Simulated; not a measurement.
**Run report: SiH$_{3}$F$_{3}$, molecular dynamics (part 1 of 4)**

- system: SiH$_{3}$F$_{3}$
- method: RKS BLYP-D4/def2-SVP

It belongs to a series of runs on one base structure; here: dynamics from the highest image of the converged band. Figures and captions count atoms from 1; the log counts them from 0 in places.

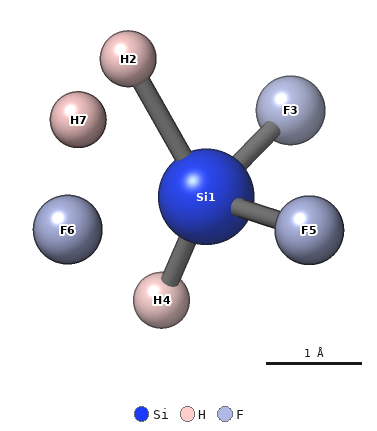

*The input geometry (ball-and-stick view, seen at a tilt; atoms are numbered from 1 in the order of the input).*

Bond lengths as drawn: F–Si 1.62 to 1.64 Å and H–Si 1.48 to 1.70 Å.

**Input file**
```yaml
crystal:
  periodic: [false, false, false]
  atoms:
    - { symbol: Si, position_ang: [-0.242434, -0.000373, -0.044456] }
    - { symbol: H, position_ang: [0.169615, -0.008939, 1.606394] }
    - { symbol: F, position_ang: [1.379824, -0.029559, -0.299764] }
    - { symbol: H, position_ang: [-0.650426, 1.177815, -0.837141] }
    - { symbol: F, position_ang: [-0.693936, -1.473981, -0.557391] }
    - { symbol: F, position_ang: [-1.838998, 0.161047, 1.019598] }
    - { symbol: H, position_ang: [-0.827945, 0.06799, 1.66656] }
basis:
  gaussian: { orbitals: def2-SVP }
hamiltonian:
  xc: blyp
  dispersion: d4
md:
  timestep: 0.5
  n_steps: 200
  ensemble: nve
  temperature: 300.0
  initial_velocities: maxwell_boltzmann
  seed: 9516
```

Run on 1 thread of AMD EPYC (Zen 5), 32 GiB of memory available, shared host.

Command:
```bash
dft run input.yaml --threads 1 --pin off --max-ram 2048MiB --backend cpu --events-out ev --progress --plain --runs-dir out
```

**What the program printed**
```
Engine: dft, x86_64-unknown-linux-gnu
Functional definition: BLYP
  parameter beta = 0.0042
  parameter a = 0.04918
  parameter b = 0.132
  parameter c = 0.2533
  parameter d = 0.349
  exchange = b88_x(beta = beta)
  correlation = lyp_c(a = a, b = b, c = c, d = d)
814 factors; their error is unknown
mean field evaluation 1: about -16064.8462 eV, gradient 5.3e1 eV
mean field evaluation 2: about -16049.6805 eV, gradient 1.1e2 eV
mean field evaluation 4: about -16068.9843 eV, gradient 4.9e0 eV
mean field evaluation 8: about -16068.9626 eV, gradient 1.4e-1 eV
mean field -16068.96264986 eV, -590.5234854482 hartree, gradient 3.3e-5 eV, S^2 0.000000; 0 other end points of the search recorded, 0 dependent functions left out
the calculation of the forces begins
reference -16068.96290094 eV, -590.5234946754 hartree; 22, 22 occupied and 53, 53 virtual orbitals, 814 factors
md step     0: t =     0.00 fs  T =   300.0 K  F+E_penalty+E_count = -16069.17370567 eV  E_kin = 0.193890 eV  conserved = -16068.97981567 eV  (24 SCF iters)
these checks for a lower state are left out or cut short: starts, cluster_reference, orbital_swaps, neighbouring_geometries, increment
814 factors; their error is unknown
mean field evaluation 16: about -16069.0186 eV, gradient 6.6e-1 eV
mean field -16068.96122435 eV, -590.5234330616 hartree, gradient 5.0e-6 eV, S^2 0.000000; 0 other end points of the search recorded, 0 dependent functions left out
the calculation of the forces begins
reference -16068.96147626 eV, -590.5234423192 hartree; 22, 22 occupied and 53, 53 virtual orbitals, 814 factors
md step     1: t =     0.50 fs  T =   297.9 K  F+E_penalty+E_count = -16069.17233266 eV  E_kin = 0.192533 eV  conserved = -16068.97979962 eV  (30 SCF iters, 3 dispersion substeps)
[... from here on the SCF iterations and repeated set-up lines of each step are left out, up to the last step ...]
md step     2: t =     1.00 fs  T =   291.9 K  F+E_penalty+E_count = -16069.16843030 eV  E_kin = 0.188666 eV  conserved = -16068.97976416 eV  (30 SCF iters, 3 dispersion substeps)
md step     3: t =     1.50 fs  T =   282.9 K  F+E_penalty+E_count = -16069.16254292 eV  E_kin = 0.182828 eV  conserved = -16068.97971527 eV  (30 SCF iters, 3 dispersion substeps)
md step     4: t =     2.00 fs  T =   272.0 K  F+E_penalty+E_count = -16069.15544184 eV  E_kin = 0.175784 eV  conserved = -16068.97965814 eV  (31 SCF iters, 3 dispersion substeps)
md step     5: t =     2.50 fs  T =   260.6 K  F+E_penalty+E_count = -16069.14803117 eV  E_kin = 0.168431 eV  conserved = -16068.97959996 eV  (31 SCF iters, 3 dispersion substeps)
md step     6: t =     3.00 fs  T =   250.2 K  F+E_penalty+E_count = -16069.14124052 eV  E_kin = 0.161695 eV  conserved = -16068.97954514 eV  (30 SCF iters, 3 dispersion substeps)
md step     7: t =     3.50 fs  T =   242.0 K  F+E_penalty+E_count = -16069.13593242 eV  E_kin = 0.156433 eV  conserved = -16068.97949966 eV  (31 SCF iters, 3 dispersion substeps)
md step     8: t =     4.00 fs  T =   237.3 K  F+E_penalty+E_count = -16069.13281649 eV  E_kin = 0.153349 eV  conserved = -16068.97946711 eV  (30 SCF iters, 3 dispersion substeps)
md step     9: t =     4.50 fs  T =   236.6 K  F+E_penalty+E_count = -16069.13239122 eV  E_kin = 0.152941 eV  conserved = -16068.97945006 eV  (30 SCF iters, 3 dispersion substeps)
md step    10: t =     5.00 fs  T =   240.5 K  F+E_penalty+E_count = -16069.13491156 eV  E_kin = 0.155463 eV  conserved = -16068.97944892 eV  (29 SCF iters, 3 dispersion substeps)
md step    11: t =     5.50 fs  T =   249.0 K  F+E_penalty+E_count = -16069.14039072 eV  E_kin = 0.160929 eV  conserved = -16068.97946193 eV  (29 SCF iters, 3 dispersion substeps)
md step    12: t =     6.00 fs  T =   261.7 K  F+E_penalty+E_count = -16069.14863777 eV  E_kin = 0.169150 eV  conserved = -16068.97948757 eV  (30 SCF iters, 3 dispersion substeps)
md step    13: t =     6.50 fs  T =   278.2 K  F+E_penalty+E_count = -16069.15931397 eV  E_kin = 0.179793 eV  conserved = -16068.97952106 eV  (28 SCF iters, 3 dispersion substeps)
md step    14: t =     7.00 fs  T =   297.8 K  F+E_penalty+E_count = -16069.17200375 eV  E_kin = 0.192447 eV  conserved = -16068.97955686 eV  (28 SCF iters, 3 dispersion substeps)
md step    15: t =     7.50 fs  T =   319.8 K  F+E_penalty+E_count = -16069.18628638 eV  E_kin = 0.206699 eV  conserved = -16068.97958758 eV  (28 SCF iters, 3 dispersion substeps)
md step    16: t =     8.00 fs  T =   343.9 K  F+E_penalty+E_count = -16069.20183483 eV  E_kin = 0.222231 eV  conserved = -16068.97960349 eV  (26 SCF iters, 3 dispersion substeps)
md step    17: t =     8.50 fs  T =   369.7 K  F+E_penalty+E_count = -16069.21856356 eV  E_kin = 0.238969 eV  conserved = -16068.97959421 eV  (27 SCF iters, 3 dispersion substeps)
md step    18: t =     9.00 fs  T =   398.0 K  F+E_penalty+E_count = -16069.23679414 eV  E_kin = 0.257241 eV  conserved = -16068.97955310 eV  (28 SCF iters, 3 dispersion substeps)
md step    19: t =     9.50 fs  T =   429.9 K  F+E_penalty+E_count = -16069.25735205 eV  E_kin = 0.277869 eV  conserved = -16068.97948326 eV  (27 SCF iters, 3 dispersion substeps)
md step    20: t =    10.00 fs  T =   467.4 K  F+E_penalty+E_count = -16069.28149566 eV  E_kin = 0.302094 eV  conserved = -16068.97940202 eV  (27 SCF iters, 3 dispersion substeps)
md step    21: t =    10.50 fs  T =   512.6 K  F+E_penalty+E_count = -16069.31062048 eV  E_kin = 0.331280 eV  conserved = -16068.97934028 eV  (28 SCF iters, 3 dispersion substeps)
md step    22: t =    11.00 fs  T =   567.0 K  F+E_penalty+E_count = -16069.34578098 eV  E_kin = 0.366452 eV  conserved = -16068.97932883 eV  (28 SCF iters, 3 dispersion substeps)
md step    23: t =    11.50 fs  T =   631.0 K  F+E_penalty+E_count = -16069.38722771 eV  E_kin = 0.407847 eV  conserved = -16068.97938084 eV  (28 SCF iters, 3 dispersion substeps)
md step    24: t =    12.00 fs  T =   703.6 K  F+E_penalty+E_count = -16069.43422338 eV  E_kin = 0.454742 eV  conserved = -16068.97948101 eV  (27 SCF iters, 3 dispersion substeps)
md step    25: t =    12.50 fs  T =   782.4 K  F+E_penalty+E_count = -16069.48528919 eV  E_kin = 0.505697 eV  conserved = -16068.97959254 eV  (28 SCF iters, 3 dispersion substeps)
md step    26: t =    13.00 fs  T =   865.1 K  F+E_penalty+E_count = -16069.53877181 eV  E_kin = 0.559093 eV  conserved = -16068.97967842 eV  (28 SCF iters, 3 dispersion substeps)
md step    27: t =    13.50 fs  T =   949.6 K  F+E_penalty+E_count = -16069.59341738 eV  E_kin = 0.613698 eV  conserved = -16068.97971934 eV  (29 SCF iters, 3 dispersion substeps)
md step    28: t =    14.00 fs  T =  1035.0 K  F+E_penalty+E_count = -16069.64866346 eV  E_kin = 0.668942 eV  conserved = -16068.97972114 eV  (28 SCF iters, 3 dispersion substeps)
md step    29: t =    14.50 fs  T =  1121.5 K  F+E_penalty+E_count = -16069.70454659 eV  E_kin = 0.724839 eV  conserved = -16068.97970715 eV  (29 SCF iters, 3 dispersion substeps)
md step    30: t =    15.00 fs  T =  1209.4 K  F+E_penalty+E_count = -16069.76133310 eV  E_kin = 0.781626 eV  conserved = -16068.97970681 eV  (28 SCF iters, 3 dispersion substeps)
md step    31: t =    15.50 fs  T =  1298.6 K  F+E_penalty+E_count = -16069.81904939 eV  E_kin = 0.839304 eV  conserved = -16068.97974565 eV  (29 SCF iters, 3 dispersion substeps)
md step    32: t =    16.00 fs  T =  1388.3 K  F+E_penalty+E_count = -16069.87706937 eV  E_kin = 0.897237 eV  conserved = -16068.97983209 eV  (29 SCF iters, 3 dispersion substeps)
md step    33: t =    16.50 fs  T =  1476.1 K  F+E_penalty+E_count = -16069.93396865 eV  E_kin = 0.954019 eV  conserved = -16068.97994934 eV  (29 SCF iters, 3 dispersion substeps)
md step    34: t =    17.00 fs  T =  1559.3 K  F+E_penalty+E_count = -16069.98785752 eV  E_kin = 1.007805 eV  conserved = -16068.98005286 eV  (28 SCF iters, 3 dispersion substeps)
md step    35: t =    17.50 fs  T =  1635.6 K  F+E_penalty+E_count = -16070.03718063 eV  E_kin = 1.057094 eV  conserved = -16068.98008641 eV  (27 SCF iters, 3 dispersion substeps)
md step    36: t =    18.00 fs  T =  1704.4 K  F+E_penalty+E_count = -16070.08157730 eV  E_kin = 1.101552 eV  conserved = -16068.98002541 eV  (29 SCF iters, 3 dispersion substeps)
md step    37: t =    18.50 fs  T =  1767.4 K  F+E_penalty+E_count = -16070.12216564 eV  E_kin = 1.142256 eV  conserved = -16068.97990960 eV  (28 SCF iters, 3 dispersion substeps)
md step    38: t =    19.00 fs  T =  1827.3 K  F+E_penalty+E_count = -16070.16083051 eV  E_kin = 1.180995 eV  conserved = -16068.97983554 eV  (28 SCF iters, 3 dispersion substeps)
md step    39: t =    19.50 fs  T =  1885.9 K  F+E_penalty+E_count = -16070.19875447 eV  E_kin = 1.218873 eV  conserved = -16068.97988147 eV  (28 SCF iters, 3 dispersion substeps)
md step    40: t =    20.00 fs  T =  1942.2 K  F+E_penalty+E_count = -16070.23526701 eV  E_kin = 1.255229 eV  conserved = -16068.98003762 eV  (28 SCF iters, 3 dispersion substeps)
md step    41: t =    20.50 fs  T =  1992.6 K  F+E_penalty+E_count = -16070.26802444 eV  E_kin = 1.287814 eV  conserved = -16068.98021062 eV  (28 SCF iters, 3 dispersion substeps)
md step    42: t =    21.00 fs  T =  2033.3 K  F+E_penalty+E_count = -16070.29441752 eV  E_kin = 1.314114 eV  conserved = -16068.98030382 eV  (28 SCF iters, 3 dispersion substeps)
md step    43: t =    21.50 fs  T =  2062.1 K  F+E_penalty+E_count = -16070.31304912 eV  E_kin = 1.332765 eV  conserved = -16068.98028370 eV  (28 SCF iters, 3 dispersion substeps)
md step    44: t =    22.00 fs  T =  2079.7 K  F+E_penalty+E_count = -16070.32427195 eV  E_kin = 1.344089 eV  conserved = -16068.98018289 eV  (28 SCF iters, 3 dispersion substeps)
md step    45: t =    22.50 fs  T =  2088.3 K  F+E_penalty+E_count = -16070.32970038 eV  E_kin = 1.349638 eV  conserved = -16068.98006209 eV  (28 SCF iters, 3 dispersion substeps)
md step    46: t =    23.00 fs  T =  2090.8 K  F+E_penalty+E_count = -16070.33127234 eV  E_kin = 1.351300 eV  conserved = -16068.97997233 eV  (27 SCF iters, 3 dispersion substeps)
md step    47: t =    23.50 fs  T =  2089.6 K  F+E_penalty+E_count = -16070.33045973 eV  E_kin = 1.350523 eV  conserved = -16068.97993717 eV  (28 SCF iters, 3 dispersion substeps)
md step    48: t =    24.00 fs  T =  2085.6 K  F+E_penalty+E_count = -16070.32789284 eV  E_kin = 1.347939 eV  conserved = -16068.97995342 eV  (27 SCF iters, 3 dispersion substeps)
md step    49: t =    24.50 fs  T =  2078.6 K  F+E_penalty+E_count = -16070.32340126 eV  E_kin = 1.343412 eV  conserved = -16068.97998927 eV  (28 SCF iters, 3 dispersion substeps)
md step    50: t =    25.00 fs  T =  2067.9 K  F+E_penalty+E_count = -16070.31648090 eV  E_kin = 1.336490 eV  conserved = -16068.97999056 eV  (28 SCF iters, 3 dispersion substeps)
md step    51: t =    25.50 fs  T =  2053.5 K  F+E_penalty+E_count = -16070.30711487 eV  E_kin = 1.327208 eV  conserved = -16068.97990677 eV  (28 SCF iters, 3 dispersion substeps)
md step    52: t =    26.00 fs  T =  2037.5 K  F+E_penalty+E_count = -16070.29654902 eV  E_kin = 1.316817 eV  conserved = -16068.97973207 eV  (27 SCF iters, 3 dispersion substeps)
md step    53: t =    26.50 fs  T =  2023.6 K  F+E_penalty+E_count = -16070.28738606 eV  E_kin = 1.307858 eV  conserved = -16068.97952854 eV  (27 SCF iters, 3 dispersion substeps)
md step    54: t =    27.00 fs  T =  2016.5 K  F+E_penalty+E_count = -16070.28265447 eV  E_kin = 1.303255 eV  conserved = -16068.97939909 eV  (28 SCF iters, 3 dispersion substeps)
md step    55: t =    27.50 fs  T =  2019.0 K  F+E_penalty+E_count = -16070.28430347 eV  E_kin = 1.304897 eV  conserved = -16068.97940632 eV  (25 SCF iters, 3 dispersion substeps)
md step    56: t =    28.00 fs  T =  2031.2 K  F+E_penalty+E_count = -16070.29229606 eV  E_kin = 1.312780 eV  conserved = -16068.97951611 eV  (28 SCF iters, 3 dispersion substeps)
md step    57: t =    28.50 fs  T =  2050.9 K  F+E_penalty+E_count = -16070.30510845 eV  E_kin = 1.325479 eV  conserved = -16068.97962911 eV  (28 SCF iters, 3 dispersion substeps)
md step    58: t =    29.00 fs  T =  2075.7 K  F+E_penalty+E_count = -16070.32119255 eV  E_kin = 1.341529 eV  conserved = -16068.97966367 eV  (28 SCF iters, 3 dispersion substeps)
md step    59: t =    29.50 fs  T =  2105.2 K  F+E_penalty+E_count = -16070.34019612 eV  E_kin = 1.360590 eV  conserved = -16068.97960564 eV  (28 SCF iters, 3 dispersion substeps)
md step    60: t =    30.00 fs  T =  2140.9 K  F+E_penalty+E_count = -16070.36316809 eV  E_kin = 1.383668 eV  conserved = -16068.97949973 eV  (28 SCF iters, 3 dispersion substeps)
md step    61: t =    30.50 fs  T =  2185.4 K  F+E_penalty+E_count = -16070.39185260 eV  E_kin = 1.412441 eV  conserved = -16068.97941192 eV  (28 SCF iters, 3 dispersion substeps)
md step    62: t =    31.00 fs  T =  2240.9 K  F+E_penalty+E_count = -16070.42766791 eV  E_kin = 1.448275 eV  conserved = -16068.97939242 eV  (28 SCF iters, 3 dispersion substeps)
md step    63: t =    31.50 fs  T =  2307.7 K  F+E_penalty+E_count = -16070.47092854 eV  E_kin = 1.491466 eV  conserved = -16068.97946299 eV  (28 SCF iters, 3 dispersion substeps)
md step    64: t =    32.00 fs  T =  2384.2 K  F+E_penalty+E_count = -16070.52052096 eV  E_kin = 1.540910 eV  conserved = -16068.97961071 eV  (28 SCF iters, 3 dispersion substeps)
md step    65: t =    32.50 fs  T =  2466.8 K  F+E_penalty+E_count = -16070.57408517 eV  E_kin = 1.594295 eV  conserved = -16068.97979002 eV  (28 SCF iters, 3 dispersion substeps)
md step    66: t =    33.00 fs  T =  2551.1 K  F+E_penalty+E_count = -16070.62868939 eV  E_kin = 1.648752 eV  conserved = -16068.97993781 eV  (28 SCF iters, 3 dispersion substeps)
md step    67: t =    33.50 fs  T =  2633.2 K  F+E_penalty+E_count = -16070.68182859 eV  E_kin = 1.701831 eV  conserved = -16068.97999809 eV  (27 SCF iters, 3 dispersion substeps)
md step    68: t =    34.00 fs  T =  2711.3 K  F+E_penalty+E_count = -16070.73229994 eV  E_kin = 1.752334 eV  conserved = -16068.97996563 eV  (27 SCF iters, 3 dispersion substeps)
md step    69: t =    34.50 fs  T =  2785.7 K  F+E_penalty+E_count = -16070.78030118 eV  E_kin = 1.800396 eV  conserved = -16068.97990487 eV  (28 SCF iters, 3 dispersion substeps)
md step    70: t =    35.00 fs  T =  2857.1 K  F+E_penalty+E_count = -16070.82648366 eV  E_kin = 1.846570 eV  conserved = -16068.97991353 eV  (27 SCF iters, 3 dispersion substeps)
md step    71: t =    35.50 fs  T =  2925.1 K  F+E_penalty+E_count = -16070.87055324 eV  E_kin = 1.890517 eV  conserved = -16068.98003620 eV  (28 SCF iters, 3 dispersion substeps)
md step    72: t =    36.00 fs  T =  2986.9 K  F+E_penalty+E_count = -16070.91063532 eV  E_kin = 1.930413 eV  conserved = -16068.98022236 eV  (27 SCF iters, 3 dispersion substeps)
md step    73: t =    36.50 fs  T =  3038.3 K  F+E_penalty+E_count = -16070.94403289 eV  E_kin = 1.963669 eV  conserved = -16068.98036358 eV  (27 SCF iters, 3 dispersion substeps)
md step    74: t =    37.00 fs  T =  3076.6 K  F+E_penalty+E_count = -16070.96877099 eV  E_kin = 1.988384 eV  conserved = -16068.98038684 eV  (26 SCF iters, 3 dispersion substeps)
md step    75: t =    37.50 fs  T =  3101.3 K  F+E_penalty+E_count = -16070.98467896 eV  E_kin = 2.004388 eV  conserved = -16068.98029067 eV  (27 SCF iters, 3 dispersion substeps)
md step    76: t =    38.00 fs  T =  3115.1 K  F+E_penalty+E_count = -16070.99339598 eV  E_kin = 2.013267 eV  conserved = -16068.98012898 eV  (27 SCF iters, 3 dispersion substeps)
md step    77: t =    38.50 fs  T =  3121.7 K  F+E_penalty+E_count = -16070.99753421 eV  E_kin = 2.017565 eV  conserved = -16068.97996915 eV  (27 SCF iters, 3 dispersion substeps)
md step    78: t =    39.00 fs  T =  3125.1 K  F+E_penalty+E_count = -16070.99962848 eV  E_kin = 2.019767 eV  conserved = -16068.97986107 eV  (28 SCF iters, 3 dispersion substeps)
md step    79: t =    39.50 fs  T =  3127.8 K  F+E_penalty+E_count = -16071.00135148 eV  E_kin = 2.021526 eV  conserved = -16068.97982577 eV  (28 SCF iters, 3 dispersion substeps)
md step    80: t =    40.00 fs  T =  3130.6 K  F+E_penalty+E_count = -16071.00318158 eV  E_kin = 2.023330 eV  conserved = -16068.97985193 eV  (28 SCF iters, 3 dispersion substeps)
md step    81: t =    40.50 fs  T =  3132.7 K  F+E_penalty+E_count = -16071.00457775 eV  E_kin = 2.024681 eV  conserved = -16068.97989718 eV  (28 SCF iters, 3 dispersion substeps)
md step    82: t =    41.00 fs  T =  3132.8 K  F+E_penalty+E_count = -16071.00464873 eV  E_kin = 2.024747 eV  conserved = -16068.97990209 eV  (28 SCF iters, 3 dispersion substeps)
md step    83: t =    41.50 fs  T =  3130.5 K  F+E_penalty+E_count = -16071.00308562 eV  E_kin = 2.023260 eV  conserved = -16068.97982553 eV  (28 SCF iters, 3 dispersion substeps)
md step    84: t =    42.00 fs  T =  3127.2 K  F+E_penalty+E_count = -16071.00080698 eV  E_kin = 2.021123 eV  conserved = -16068.97968435 eV  (28 SCF iters, 3 dispersion substeps)
md step    85: t =    42.50 fs  T =  3125.7 K  F+E_penalty+E_count = -16070.99971849 eV  E_kin = 2.020157 eV  conserved = -16068.97956107 eV  (28 SCF iters, 3 dispersion substeps)
md step    86: t =    43.00 fs  T =  3128.5 K  F+E_penalty+E_count = -16071.00152112 eV  E_kin = 2.021974 eV  conserved = -16068.97954702 eV  (28 SCF iters, 3 dispersion substeps)
md step    87: t =    43.50 fs  T =  3135.9 K  F+E_penalty+E_count = -16071.00641093 eV  E_kin = 2.026751 eV  conserved = -16068.97965954 eV  (28 SCF iters, 3 dispersion substeps)
md step    88: t =    44.00 fs  T =  3145.6 K  F+E_penalty+E_count = -16071.01283635 eV  E_kin = 2.033014 eV  conserved = -16068.97982258 eV  (28 SCF iters, 3 dispersion substeps)
md step    89: t =    44.50 fs  T =  3154.4 K  F+E_penalty+E_count = -16071.01859339 eV  E_kin = 2.038662 eV  conserved = -16068.97993101 eV  (28 SCF iters, 3 dispersion substeps)
md step    90: t =    45.00 fs  T =  3160.1 K  F+E_penalty+E_count = -16071.02233652 eV  E_kin = 2.042405 eV  conserved = -16068.97993168 eV  (28 SCF iters, 3 dispersion substeps)
md step    91: t =    45.50 fs  T =  3163.4 K  F+E_penalty+E_count = -16071.02435216 eV  E_kin = 2.044507 eV  conserved = -16068.97984533 eV  (28 SCF iters, 3 dispersion substeps)
md step    92: t =    46.00 fs  T =  3166.5 K  F+E_penalty+E_count = -16071.02623728 eV  E_kin = 2.046503 eV  conserved = -16068.97973419 eV  (28 SCF iters, 3 dispersion substeps)
md step    93: t =    46.50 fs  T =  3172.3 K  F+E_penalty+E_count = -16071.02992275 eV  E_kin = 2.050261 eV  conserved = -16068.97966201 eV  (24 SCF iters, 3 dispersion substeps)
md step    94: t =    47.00 fs  T =  3182.7 K  F+E_penalty+E_count = -16071.03667250 eV  E_kin = 2.057007 eV  conserved = -16068.97966554 eV  (28 SCF iters, 3 dispersion substeps)
md step    95: t =    47.50 fs  T =  3197.8 K  F+E_penalty+E_count = -16071.04648174 eV  E_kin = 2.066732 eV  conserved = -16068.97974967 eV  (28 SCF iters, 3 dispersion substeps)
md step    96: t =    48.00 fs  T =  3215.4 K  F+E_penalty+E_count = -16071.05800494 eV  E_kin = 2.078122 eV  conserved = -16068.97988312 eV  (28 SCF iters, 3 dispersion substeps)
md step    97: t =    48.50 fs  T =  3232.3 K  F+E_penalty+E_count = -16071.06904066 eV  E_kin = 2.089033 eV  conserved = -16068.98000798 eV  (28 SCF iters, 3 dispersion substeps)
md step    98: t =    49.00 fs  T =  3245.2 K  F+E_penalty+E_count = -16071.07745468 eV  E_kin = 2.097395 eV  conserved = -16068.98005967 eV  (27 SCF iters, 3 dispersion substeps)
md step    99: t =    49.50 fs  T =  3252.6 K  F+E_penalty+E_count = -16071.08219120 eV  E_kin = 2.102183 eV  conserved = -16068.98000780 eV  (27 SCF iters, 3 dispersion substeps)
md step   100: t =    50.00 fs  T =  3255.2 K  F+E_penalty+E_count = -16071.08374794 eV  E_kin = 2.103857 eV  conserved = -16068.97989119 eV  (28 SCF iters, 3 dispersion substeps)
```

Cost: the BLYP-D4/def2-SVP dynamics run behind this (7 atoms in its input) took 2.2 min (wall time) on one thread of AMD EPYC 9R45 (Zen 5). The machine was shared, so the time is rough. The program was a development build.
